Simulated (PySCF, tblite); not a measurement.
# C₂H₃F₃O: deprotonation

Wanted: deprotonation for C₂H₃F₃O (`OCC(F)(F)F`).

Programs: tblite 0.8.0 and PySCF 2.14.0, with routines of our own; each step states its level. All values are computed. Atoms count from 0.

## Step 1: The starting structure

9 atoms, charge 0, multiplicity 1; geometry from: start built from the parent or by distance geometry.

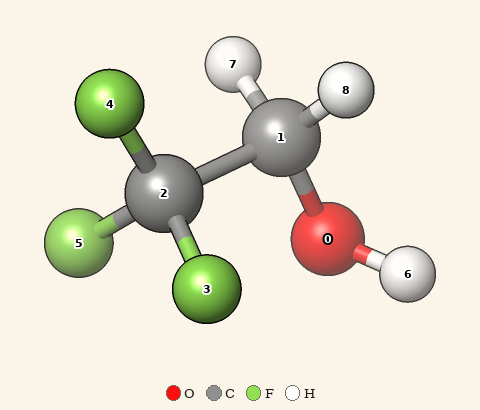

The starting geometry (oxygen red, carbon grey, fluorine green, hydrogen white).

## Step 2: Optimising the geometry with GFN2-xTB

The job: settings as JSON, then the geometry in Å.

```
{"job": {"kind": "relax", "xc": "GFN2-xTB", "basis": "xTB"}, "charge": 0, "multiplicity": 1}
O     -1.433100    -0.471400    -0.006400
C     -0.468400     0.506300     0.147900
C      0.883300    -0.275700     0.054300
F      0.959100    -0.852600    -1.203100
F      1.949000     0.578800     0.149500
F      0.931100    -1.257800     1.003700
H     -1.851800    -0.434200    -0.919200
H     -0.435900     0.878700     1.239800
H     -0.506200     1.339800    -0.516800
```

Started as:

```
$ OMP_NUM_THREADS=1 python redox_run.py task.json out
```

One launch serves the whole session: the jobs run in the order shown.

What it wrote:

```text
step      E/eV     max force
  0    -654.65104    2.775
  1    -654.85791    1.085
  2    -654.91008    0.647
  3    -654.93891    0.466
  4    -654.95249    0.413
  5    -654.96763    0.364
  6    -654.97779    0.289
  7    -654.98641    0.274
  8    -654.99316    0.237
  9    -654.99980    0.250
 10    -655.00521    0.223
 11    -655.00952    0.189
 12    -655.01336    0.183
 13    -655.01714    0.177
 14    -655.02001    0.131
 15    -655.02170    0.103
 16    -655.02296    0.123
 17    -655.02421    0.155
 18    -655.02573    0.167
 19    -655.02768    0.175
 20    -655.03140    0.262
 21    -655.03374    0.265
 22    -655.03784    0.234
 23    -655.03932    0.139
 24    -655.03971    0.122
 25    -655.04015    0.060
 26    -655.04039    0.041
 27    -655.04062    0.033
 28    -655.04068    0.020
 29    -655.04071    0.015
 30    -655.04074    0.014
 31    -655.04076    0.011
 32    -655.04078    0.013
 33    -655.04079    0.014
 34    -655.04080    0.014
 35    -655.04081    0.009
```

Hardware: 1 thread of Arm Neoverse N1, shared host.

The steps of the relaxation: (not every step is listed)

```tsv
step	energy from step 0 (eV)	largest force (eV/Å)
0	0.0000	2.7749
1	-0.2069	1.0854
2	-0.2590	0.6470
3	-0.2879	0.4657
4	-0.3015	0.4134
5	-0.3166	0.3645
6	-0.3268	0.2888
7	-0.3354	0.2737
8	-0.3421	0.2370
10	-0.3542	0.2230
12	-0.3623	0.1832
14	-0.3690	0.1312
16	-0.3719	0.1230
18	-0.3747	0.1665
20	-0.3804	0.2624
22	-0.3868	0.2345
24	-0.3887	0.1218
26	-0.3894	0.0408
28	-0.3896	0.0199
30	-0.3897	0.0142
31	-0.3897	0.0110
32	-0.3897	0.0127
33	-0.3898	0.0144
34	-0.3898	0.0139
35	-0.3898	0.0086
```

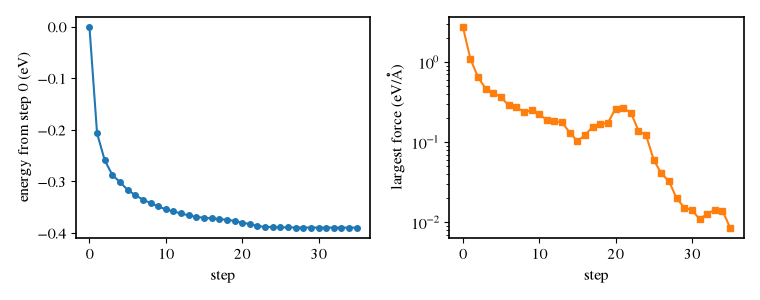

Energy and force, step by step.

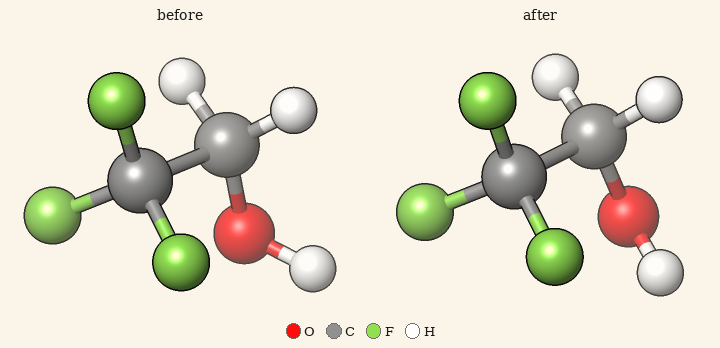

The geometry before (left) and after (right).

Close pairs (by a distance rule), those that changed most:

```tsv
bond	before (Å)	after (Å)	change (Å)
C1–H7	1.154	1.093	-0.061
C2–F3	1.386	1.345	-0.040
O0–H6	1.005	0.966	-0.039
C1–H8	1.067	1.100	+0.033
C1–C2	1.564	1.532	-0.033
C2–F5	1.367	1.334	-0.033
C2–F4	1.369	1.340	-0.029
O0–C1	1.382	1.391	+0.009
```

The final coordinates are the input of the step that follows.

## Step 3: Vibrational analysis with GFN2-xTB

The job: settings as JSON, then the geometry in Å.

```
{"job": {"kind": "ir", "xc": "GFN2-xTB", "basis": "xTB"}, "charge": 0, "multiplicity": 1}
O     -1.592441    -0.274043    -0.000142
C     -0.468036     0.518915     0.207489
C      0.831856    -0.270090     0.024364
F      0.879996    -0.837955    -1.194409
F      1.906334     0.523776     0.127014
F      0.981193    -1.253972     0.912853
H     -1.576432    -0.649838    -0.889955
H     -0.511701     0.875949     1.239231
H     -0.423646     1.379244    -0.476804
```

What it wrote:

```text
mode    cm-1     km/mol
  1      75.2      4.27
  2     193.6      5.74
  3     299.0     40.70
  4     372.4     78.21
  5     399.6     82.06
  6     472.1      7.02
  7     492.9     25.69
  8     599.3     42.36
  9     797.5     17.08
 10     913.6     49.15
 11    1058.9    138.89
 12    1087.6    368.80
 13    1119.7    102.77
 14    1169.4     89.64
 15    1187.3    150.55
 16    1293.5     49.82
 17    1331.2     45.91
 18    1433.8      4.12
 19    2894.5     28.22
 20    3001.3      2.79
 21    3509.2     25.65
ZPE 141.768  H(298)-E 160.429  G(298)-E 63.434 kJ/mol  S 325.32 J/(mol K)
```

Which atoms move in the most intense modes:

```tsv
cm⁻¹	km/mol	atoms
372	78.2	H6 33 %, F4 20 %, F5 17 %
400	82.1	H6 31 %, O0 23 %, F4 17 %, F3 15 %
1059	138.9	C2 39 %, H7 20 %, H6 10 %
1088	368.8	C2 63 %, F4 17 %
1120	102.8	C1 41 %, O0 32 %, C2 13 %
1169	89.6	C2 47 %, H7 31 %
1187	150.6	C2 46 %, H8 13 %, C1 13 %, H6 12 %
1294	49.8	H8 60 %, H6 17 %, C1 12 %
```

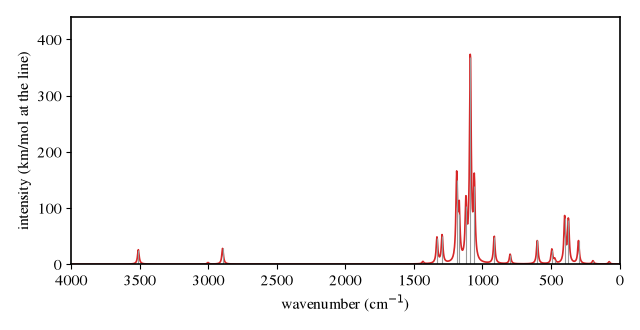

The infrared spectrum from these modes, unscaled. Lines are broadened to a width of 14 cm⁻¹ (Lorentzian).

## Step 4: Optimising the geometry at PBE0-D3(BJ)/def2-SVP

The job, as its differences from that of step 3:

```diff
@@ -1,2 +1,2 @@
-{"job": {"kind": "ir", "xc": "GFN2-xTB", "basis": "xTB"}, "charge": 0, "multiplicity": 1}
+{"job": {"xc": "PBE0", "basis": "def2-SVP", "d3": "d3bj", "grid": 1, "kind": "geom"}, "charge": 0, "multiplicity": 1}
 O     -1.592441    -0.274043    -0.000142
```

What it wrote:

```text
step   0  E = -451.98334556  max force = 0.014328
step   1  E = -451.97917858  max force = 0.025437
step   2  E = -451.98252516  max force = 0.013894
step   3  E = -451.98401206  max force = 0.004048
step   4  E = -451.98416337  max force = 0.001630
step   5  E = -451.98417592  max force = 0.000594
step   6  E = -451.98417780  max force = 0.000150
optimisation converged
```

Run time: 36 s. Hardware: 1 thread of Arm Neoverse N1, shared host.

Relaxation path: (the energy doesn't fall at every step)

```tsv
step	energy from step 0 (eV)	largest force component (eV/Å)
0	0.0000	0.7368
1	0.1134	1.3080
2	0.0223	0.7145
3	-0.0181	0.2082
4	-0.0223	0.0838
5	-0.0226	0.0305
6	-0.0226	0.0077
```

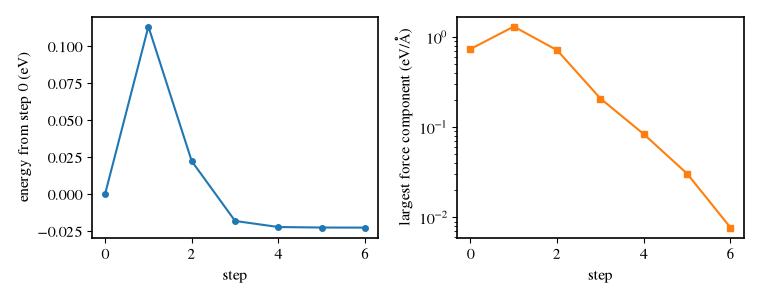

Energy and largest force along the relaxation.

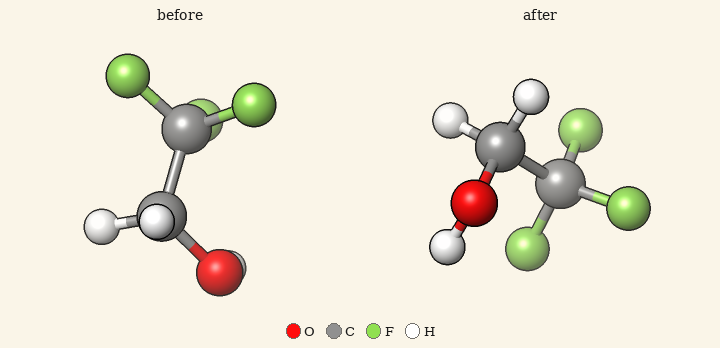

The geometry before (left) and after (right).

Close pairs (by a distance rule), those that changed most:

```tsv
bond	before (Å)	after (Å)	change (Å)
C1–C2	1.532	1.514	-0.018
C1–H7	1.093	1.100	+0.007
C1–H8	1.100	1.107	+0.007
C2–F4	1.340	1.334	-0.006
C2–F5	1.334	1.330	-0.004
O0–C1	1.391	1.387	-0.004
O0–H6	0.966	0.964	-0.002
C2–F3	1.345	1.344	-0.002
```

The end geometry stands in the next job.

```tsv
at the end point	value
point group (found at 0.08 Å tolerance)	C1
rotational constants (GHz, main isotopes)	5.357, 2.863, 2.831
dipole moment (D)	1.59
```

## Step 5: Single point (C₂H₃F₃O): PBE0-D3(BJ)/ma-def2-TZVP

Geometry: PBE0-D3(BJ)/def2-SVP.

The job: settings as JSON, then the geometry in Å.

```
{"job": {"kind": "sp", "xc": "PBE0", "basis": "ma-def2-TZVP", "d3": "d3bj", "grid": 2}, "charge": 0, "multiplicity": 1}
O     -0.222043     1.164775     1.086124
C      0.559734     0.328986     0.302256
C     -0.272669    -0.703840    -0.427461
F     -1.206503    -0.095934    -1.178830
F      0.489757    -1.438740    -1.238105
F     -0.906235    -1.526226     0.403233
H     -0.834145     1.633325     0.507123
H      1.260758    -0.206486     0.958988
H      1.156584     0.860929    -0.463822
```

What it wrote:

```text
coarse grid: 8376 points
cycle   1  E = -452.3504110451  dE =  9.919e-01  |g| = 1.031e+00  |ddm| = 2.123e+00
cycle   2  E = -452.1272856062  dE =  2.231e-01  |g| = 1.593e+00  |ddm| = 1.724e+00
cycle   3  E = -452.5216443156  dE = -3.944e-01  |g| = 6.456e-02  |ddm| = 1.156e+00
cycle   4  E = -452.5220618069  dE = -4.175e-04  |g| = 4.683e-02  |ddm| = 6.714e-02
cycle   5  E = -452.5224232485  dE = -3.614e-04  |g| = 9.012e-03  |ddm| = 2.941e-02
cycle   6  E = -452.5224344826  dE = -1.123e-05  |g| = 2.687e-03  |ddm| = 8.008e-03
cycle   7  E = -452.5224358457  dE = -1.363e-06  |g| = 3.700e-04  |ddm| = 2.120e-03
final grid: 84552 points
cycle   8  E = -452.5277530993  dE = -7.501e-05  |g| = 6.803e-03  |ddm| = 4.786e-02
cycle   9  E = -452.5277462694  dE =  6.830e-06  |g| = 9.292e-03  |ddm| = 9.617e-03
cycle  10  E = -452.5277613923  dE = -1.512e-05  |g| = 8.327e-04  |ddm| = 5.895e-03
cycle  11  E = -452.5277614981  dE = -1.058e-07  |g| = 2.716e-04  |ddm| = 7.779e-04
cycle  12  E = -452.5277615124  dE = -1.434e-08  |g| = 6.316e-05  |ddm| = 2.297e-04
cycle  13  E = -452.5277615130  dE = -5.348e-10  |g| = 2.182e-05  |ddm| = 4.421e-05
converged SCF energy = -452.5277615130
```

Wall time 17 s (1 thread of Arm Neoverse N1, shared host); peak memory 0.66 GiB.

## Step 6: Geometry optimisation with GFN2-xTB

This step treats C₂H₂F₃O−, `[O-]CC(F)(F)F`.

The job: settings as JSON, then the geometry in Å.

```
{"job": {"kind": "relax", "xc": "GFN2-xTB", "basis": "xTB"}, "charge": -1, "multiplicity": 1}
O     -0.205800     1.158700     1.080800
C      0.549000     0.337600     0.279200
C     -0.255200    -0.711500    -0.424300
F     -1.209000    -0.081300    -1.199400
F      0.486500    -1.442600    -1.226800
F     -0.917200    -1.528000     0.394500
H      1.261200    -0.200700     0.948000
H      1.168000     0.869900    -0.458800
```

What it wrote:

```text
step      E/eV     max force
  0    -646.32079    3.653
  1    -646.57358    1.438
  2    -646.62929    0.919
  3    -646.65436    0.415
  4    -646.66193    0.257
  5    -646.66543    0.253
  6    -646.66873    0.214
  7    -646.67149    0.172
  8    -646.67364    0.137
  9    -646.67491    0.116
 10    -646.67590    0.104
 11    -646.67683    0.115
 12    -646.67760    0.098
 13    -646.67816    0.065
 14    -646.67864    0.061
 15    -646.67904    0.051
 16    -646.67933    0.044
 17    -646.67948    0.029
 18    -646.67954    0.021
 19    -646.67957    0.011
 20    -646.67958    0.009
```

Hardware: 1 thread of Arm Neoverse N1, shared host.

Along the way:

```tsv
step	energy from step 0 (eV)	largest force (eV/Å)
0	0.0000	3.6531
1	-0.2528	1.4378
2	-0.3085	0.9186
3	-0.3336	0.4148
4	-0.3411	0.2567
5	-0.3446	0.2532
6	-0.3479	0.2143
7	-0.3507	0.1716
8	-0.3528	0.1367
9	-0.3541	0.1162
10	-0.3551	0.1035
11	-0.3560	0.1154
12	-0.3568	0.0977
13	-0.3574	0.0650
14	-0.3578	0.0608
15	-0.3582	0.0509
16	-0.3585	0.0435
17	-0.3587	0.0290
18	-0.3587	0.0213
19	-0.3588	0.0113
20	-0.3588	0.0093
```

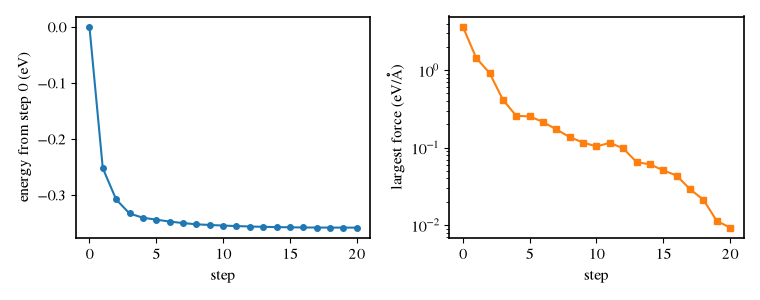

Energy and force, step by step.

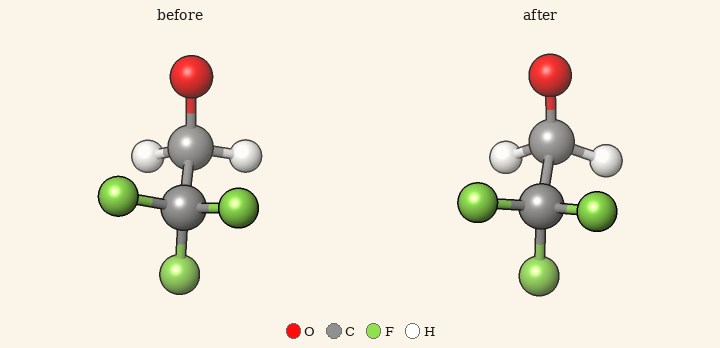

The geometry before (left) and after (right).

Close pairs (by a distance rule), those that changed most:

```tsv
bond	before (Å)	after (Å)	change (Å)
O0–C1	1.373	1.282	-0.091
C1–C2	1.497	1.580	+0.082
C2–F4	1.315	1.374	+0.059
C1–H7	1.101	1.147	+0.046
C1–H6	1.115	1.147	+0.032
C2–F3	1.381	1.350	-0.031
C2–F5	1.332	1.352	+0.020
```

The end geometry stands in the next job.

## Step 7: Harmonic vibrations with GFN2-xTB

The job: settings as JSON, then the geometry in Å.

```
{"job": {"kind": "ir", "xc": "GFN2-xTB", "basis": "xTB"}, "charge": -1, "multiplicity": 1}
O     -0.148628     1.218660     1.098406
C      0.540976     0.413026     0.377708
C     -0.290178    -0.669743    -0.417820
F     -1.226862    -0.168549    -1.251052
F      0.503519    -1.445493    -1.227762
F     -0.942435    -1.563107     0.359799
H      1.288838    -0.260701     0.927680
H      1.152268     0.878195    -0.473707
```

What it wrote:

```text
mode    cm-1     km/mol
  1      86.3     13.25
  2     176.1     10.31
  3     268.8      0.35
  4     368.6      6.56
  5     461.5     11.34
  6     462.3     25.09
  7     602.0     44.04
  8     679.0     33.66
  9     936.9    206.39
 10     978.0    241.11
 11    1077.4     98.37
 12    1114.1    104.27
 13    1262.6     16.75
 14    1285.2    527.11
 15    1342.8     80.37
 16    1487.0    108.04
 17    2206.3    530.83
 18    2388.4    419.16
ZPE 102.779  H(298)-E 120.907  G(298)-E 24.544 kJ/mol  S 323.20 J/(mol K)
```

Hardware: 1 thread of Arm Neoverse N1, shared host.

Which atoms move in the most intense modes:

```tsv
cm⁻¹	km/mol	atoms
937	206.4	C1 22 %, H7 19 %, H6 19 %, C2 17 %
978	241.1	C2 77 %, F4 18 %
1077	98.4	C2 53 %, C1 17 %
1114	104.3	C2 68 %, F3 13 %, F5 10 %
1285	527.1	C1 54 %, O0 42 %
1487	108.0	H7 47 %, H6 46 %
2206	530.8	H6 47 %, H7 46 %
2388	419.2	H7 49 %, H6 48 %
```

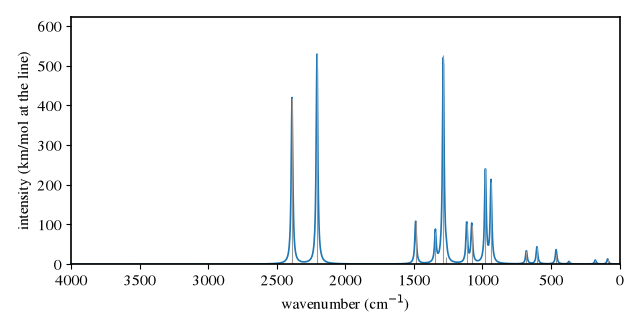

The infrared spectrum from these modes, unscaled. Lines are broadened to a width of 14 cm⁻¹ (Lorentzian).

## Step 8: Optimising the geometry at PBE0-D3(BJ)/def2-SVP

This step treats C₂H₂F₃O−, `[O-]CC(F)(F)F`.

The job, as its differences from that of step 7:

```diff
@@ -1,2 +1,2 @@
-{"job": {"kind": "ir", "xc": "GFN2-xTB", "basis": "xTB"}, "charge": -1, "multiplicity": 1}
+{"job": {"xc": "PBE0", "basis": "def2-SVP", "d3": "d3bj", "grid": 1, "kind": "geom"}, "charge": -1, "multiplicity": 1}
 O     -0.148628     1.218660     1.098406
```

What it wrote:

```text
step   0  E = -451.37251510  max force = 0.014744
step   1  E = -451.36954118  max force = 0.025737
step   2  E = -451.37368341  max force = 0.012468
step   3  E = -451.37445152  max force = 0.002085
step   4  E = -451.37452224  max force = 0.000522
step   5  E = -451.37452693  max force = 0.000263
optimisation converged
```

It took 27 s on 1 thread of Arm Neoverse N1, shared host.

Step by step: (the energy doesn't fall at every step)

```tsv
step	energy from step 0 (eV)	largest force component (eV/Å)
0	0.0000	0.7582
1	0.0809	1.3235
2	-0.0318	0.6411
3	-0.0527	0.1072
4	-0.0546	0.0268
5	-0.0547	0.0135
```

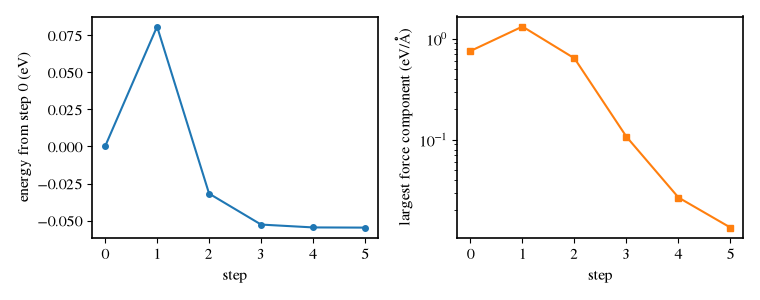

Energy and largest force along the relaxation.

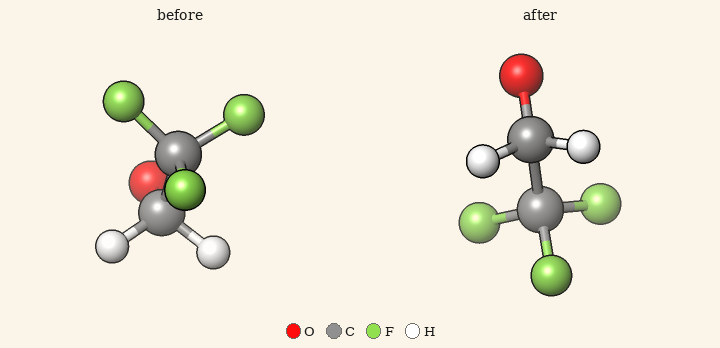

The geometry before (left) and after (right).

Distances of close pairs at the start and the end, largest changes first:

```tsv
bond	before (Å)	after (Å)	change (Å)
C1–C2	1.580	1.537	-0.043
C1–H6	1.147	1.163	+0.016
C1–H7	1.147	1.162	+0.016
C2–F4	1.374	1.364	-0.010
O0–C1	1.282	1.290	+0.008
C2–F5	1.352	1.349	-0.003
C2–F3	1.350	1.349	-0.001
```

The final coordinates are the input of the step that follows.

```tsv
at the end point	value
point group (found at 0.08 Å tolerance)	Cs
rotational constants (GHz, main isotopes)	5.389, 2.880, 2.836
```

(Continued in part 2 of 4.)
